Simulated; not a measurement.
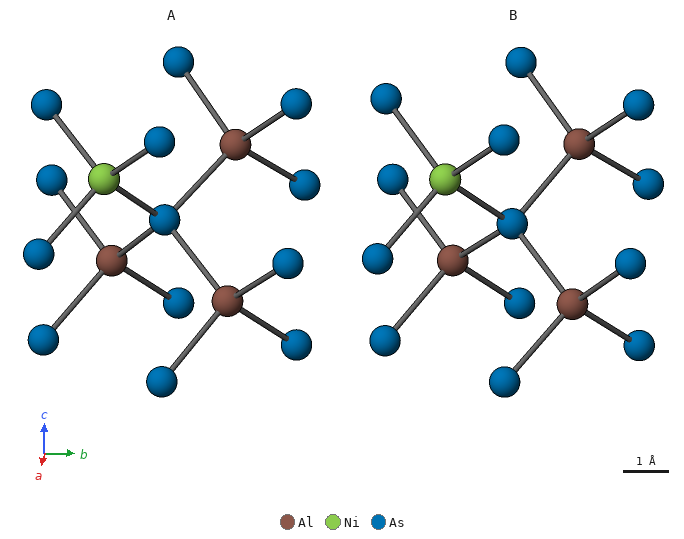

Two geometries of a defect cell of composition Al31NiAs32 (cell charge −1), drawn at one scale. One is the start of a relaxation, the other its converged end. A ball-and-stick model of the atoms within 4.2 Å of the atom that moves most (axes of the cell of the calculation (origin shifted)), seen from a free direction.

These are results of DFT, PBEsol, PAW, plane waves, not measurements. (plane-wave cutoff 420 eV; k-point mesh 1 × 1 × 1; mesh shifted by (0.25, 0.25, 0.25); no spin polarisation; atoms relaxed in a fixed cell; force threshold 0.03 eV/Å; at most 80 steps)

Which of the two is the end point?

Structure A is the relaxed one. The atoms of the start lie slightly off their symmetric places, so part of the fall in energy undoes that. An As atom moves most: 0.17 Å roughly along [1 −2 2]. By element the largest moves are As 0.17 Å, Al 0.10 Å, Ni 0.06 Å. The cell stays as it was. Among the contacts that change: As–Ni 2.474 → 2.323 Å, As–Ni 2.450 → 2.325 Å, As–Ni 2.417 → 2.302 Å, Al–As 2.449 → 2.482 Å. Among the angles between lasting bonds that change: Al–As–Ni 109.2° → 115.4°, As–Al–As 109.2° → 113.7°, Al–As–Al 111.2° → 106.8°. After 3 geometry steps the energy has fallen by 0.669 eV per cell of the calculation. The largest force component goes from 0.9 to 0.012 eV/Å. Cost: 6.5 s on 1 × NVIDIA GB300 Max-Q with 8 threads of Arm Neoverse-V2, peak memory 2.1 GiB.

Limits of the set-up: an element that often carries a moment was run without spin polarisation; the cell is charged, on a uniform background, and energies carry no finite-size correction.
